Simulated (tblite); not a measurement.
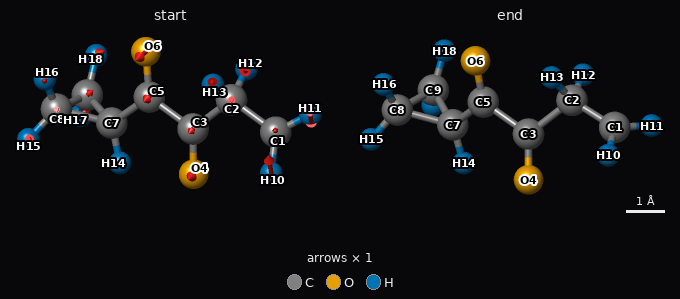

The structure of C₇H₉O₂ (multiplicity 2) before (left) and after (right) a relaxation, at one scale. The red arrows give the displacements, at their true length.

A ball-and-stick model, seen at a tilt.

These are results of tblite, GFN2-xTB geometry optimisation, gas phase, not measurements. 

What changed between the two?

The atom that moves furthest after the best rigid fit is H11 (0.87 Å). By element the largest moves are H 0.87 Å, O 0.59 Å, C 0.32 Å. Near-neighbour distances that change, for instance: C1–C2 1.511 → 1.447 Å, C8–C9 1.510 → 1.481 Å, C2–C3 1.510 → 1.538 Å, C1–H10 1.095 → 1.074 Å. Among the angles between lasting bonds that change: C3–C2–H13 108.8° → 100.2°, C1–C2–H12 107.8° → 112.9°, O4–C3–C5 118.8° → 123.3°. Groups turn about C1–C2 by about 40°, C3–C5 by about 25°. After 110 geometry steps the energy has fallen by 0.204 eV.

Timing: the GFN2-xTB geometry optimisation behind this (18 atoms in its input) took 0.76 s (wall time) on one thread of Arm Neoverse V1, with a peak memory of 0.18 GiB. The host was shared with other jobs.
